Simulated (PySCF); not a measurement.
# Run report: Hf⁻, atomic calculation

- system: Hf⁻, configuration 1s2 2s2 2p6 3s2 3p6 3d10 4s2 4p6 4d10 4f14 5s2 5p6 5d3 6s2, multiplicity 4.
- method: unrestricted HF, aug-cc-pwCVQZ-PP with ECP60, scalar-relativistic core potential (PySCF)

The input:
```python
from pyscf import gto, scf, dft, mp, cc
import basis_set_exchange as bse
txt = bse.get_basis("aug-cc-pwCVQZ-PP", elements=["Hf"], fmt="nwchem", header=False)
cut = txt.index("\nECP")
mol = gto.M(atom="Hf 0 0 0", charge=-1, spin=3, symmetry="D2h",
            basis=gto.basis.parse(txt[:cut]),
            ecp={"Hf": gto.basis.parse_ecp(txt[cut:])})
mf = scf.UHF(mol)
mf.irrep_nelec = {'Ag': (2, 2), 'B1g': (1, 0), 'B2g': (1, 0), 'B3g': (1, 0), 'B1u': (1, 1), 'B2u': (1, 1), 'B3u': (1, 1)}
mf.kernel()
```

The script is an equivalent of what the driver set up; the driver started from orbitals of its own, so the log can be shorter than this script's would be, and it computed the properties (radii, ⟨L²⟩, response) afterwards. It held the occupations shell by shell, which the script's counts by irreducible representation don't always enforce.

Launched within a batch (the task file carries these settings):
```bash
OMP_NUM_THREADS=2 python <driver script> TASK.json OUT
```

The program's output (extracts):
```
damping factor = 0
level_shift factor = 0
DIIS = <class 'pyscf.scf.diis.CDIIS'>
diis_start_cycle = 1
diis_space = 10
diis_damp = 0
SCF conv_tol = 1e-09
SCF conv_tol_grad = None
number electrons alpha = 8  beta = 5
cycle= 1 E= -47.9107980627432  delta_E= -0.00385  |g|= 0.0215  |ddm|= 0.0353
cycle= 2 E= -47.9109838835946  delta_E= -0.000186  |g|= 0.00522  |ddm|= 0.00975
cycle= 3 E= -47.910998271343  delta_E= -1.44e-05  |g|= 0.000554  |ddm|= 0.0107
cycle= 4 E= -47.9109993642648  delta_E= -1.09e-06  |g|= 0.000345  |ddm|= 0.00841
cycle= 5 E= -47.9110000940374  delta_E= -7.3e-07  |g|= 0.000156  |ddm|= 0.013
cycle= 6 E= -47.9110005237797  delta_E= -4.3e-07  |g|= 8.85e-05  |ddm|= 0.017
cycle= 7 E= -47.9110007420763  delta_E= -2.18e-07  |g|= 2.74e-05  |ddm|= 0.0213
cycle= 8 E= -47.9110007575829  delta_E= -1.55e-08  |g|= 2.87e-06  |ddm|= 0.00697
cycle= 9 E= -47.9110007576334  delta_E= -5.05e-11  |g|= 5.14e-07  |ddm|= 0.000122
converged SCF energy = -47.9110007576334  <S^2> = 4.124767  2S+1 = 4.1831888
```

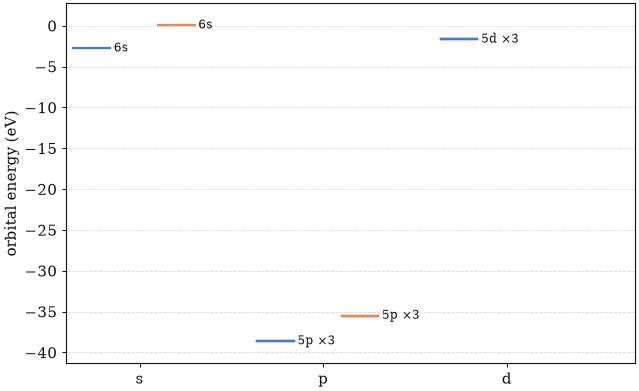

Orbital energies of the mean field, from the top down to −38.6 eV, by angular momentum, α spin at the left of each column and β at the right; ×n counts the orbitals under one label. The highest filled orbital is 6s β at 0.0412 eV, the lowest empty one p β at 2.27 eV. A filled level above zero isn't a property of the atom (see the remarks).

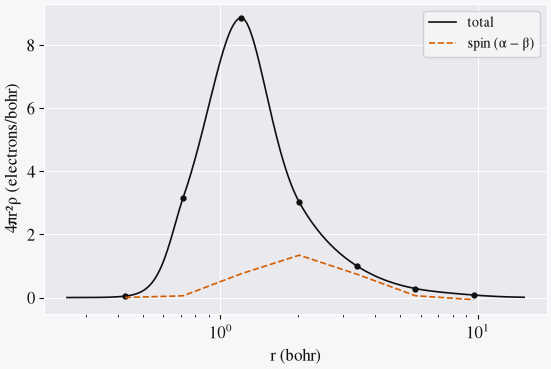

Spherically averaged radial density 4πr²ρ of the mean field (valence electrons alone, under a core potential) and its spin part; markers are the stored points, which are sparse, and the line is a monotone interpolation between them. The largest stored value is 8.86 electrons/bohr at r = 1.2 bohr. Root-mean-square radii of the shells: 5s 1.23, 5p 1.46, 5d 2.99, 6s 6.30 bohr. That of 6s is set by the basis, since the level lies above zero.

Summary:

| quantity | value |
| --- | --- |
| outcome | converged; a filled orbital lies above zero |
| total energy (valence electrons, under a core potential) | −47.911001 hartree |
| ⟨S²⟩ | 4.125 |
| ⟨L²⟩ | 12.04 |
| SCF iterations | 9 |
| hardware | 2 threads of Arm Neoverse V1, 23 GiB of memory available, shared host |
| wall time | 15 s (CPU time 30 s) |

Notes:

The highest filled orbital (6s, 0.0412 eV) lies above zero. Hartree–Fock in this basis doesn't bind the extra electron, and only the finite basis holds it.
